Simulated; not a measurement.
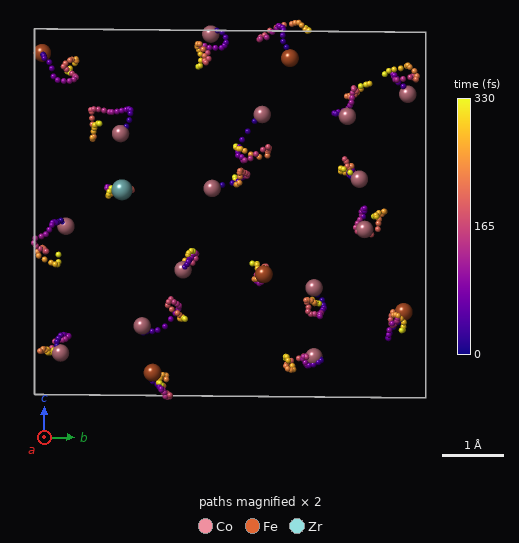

First-principles dynamics of an amorphous cell of composition ZrFe5Co14 (20 atoms in the cell), 330 fs long. It starts from the last geometry of an earlier run, with fresh velocities. Dots mark each atom's position at evenly spaced times, coloured by time; spheres stand at the starting positions. The excursions are magnified 2 times. Seen along the a axis in the simulation cell.

Theory: DFT PBE, scalar-relativistic, plane waves, PAW. Run with plane-wave cutoff 420 eV; k-point mesh 1 × 1 × 1; Fermi-Dirac smearing 0.05 eV; set temperature 300 K; time step 3 fs.

### Describe the motion.

In the second half of the run the atoms are, in the root-mean-square, this far from where they began (common drift taken out): Fe 0.26 Å, Co 0.24 Å, Zr 0.17 Å. That is small against the typical shortest distance between atoms in the first frame, about 2.3 Å: the atoms vibrate about their sites and the arrangement holds.

Limits of the set-up: the k-point mesh may be coarse for a cell with partly filled bands; the periodic images lie only 6.0 Å apart, so the values are limited by the cell's size.

Time and hardware: the PBE dynamics run behind this (20 atoms in its input) took 6.5 min on 2 threads of Arm Neoverse V1, with a peak memory of 0.6 GiB. Launch command: `dft run input.yaml --threads 2 --pin off --max-ram 5120MiB --backend cpu --events-out ev --progress --plain --runs-dir out`. The host was shared with other jobs. The program was a development build.
